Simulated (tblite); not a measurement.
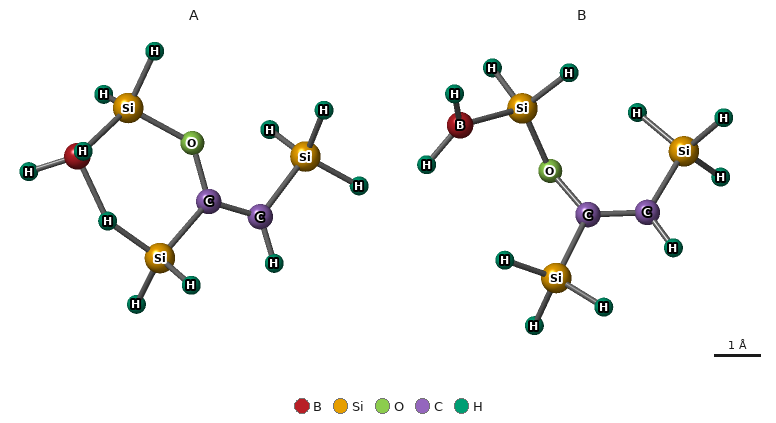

Two geometries of C2H11BOSi3, drawn at one scale. One is the start of a relaxation, the other its converged end. A ball-and-stick model, seen from a free direction.

Computed with GFN2-xTB geometry optimisation, gas phase in tblite 0.8.0. 

> Which one is relaxed?

Structure A is the relaxed one. The atom that moves furthest after the best rigid fit is an H atom (1.37 Å). By element the largest moves are H 1.37 Å, O 1.13 Å, B 0.71 Å, Si 0.48 Å, C 0.38 Å. Near-neighbour distances that change, for instance: B–H 3.162 → 1.590 Å, B–Si 4.040 → 2.975 Å, O–Si 1.720 → 1.660 Å, H–Si 1.462 → 1.512 Å. Among the angles between lasting bonds that change: O–Si–H 113.8° → 97.4°, B–Si–H 106.5° → 119.5°, B–Si–H 104.4° → 117.2°. Among other motions, groups turn about C–O by about 100°, O–Si by about 95°, C–Si by about 55°. Over 164 geometry steps the energy falls by 13.9 kcal/mol. The run took 2.5 s on 1 thread of Arm Neoverse N1, with other jobs on the host.
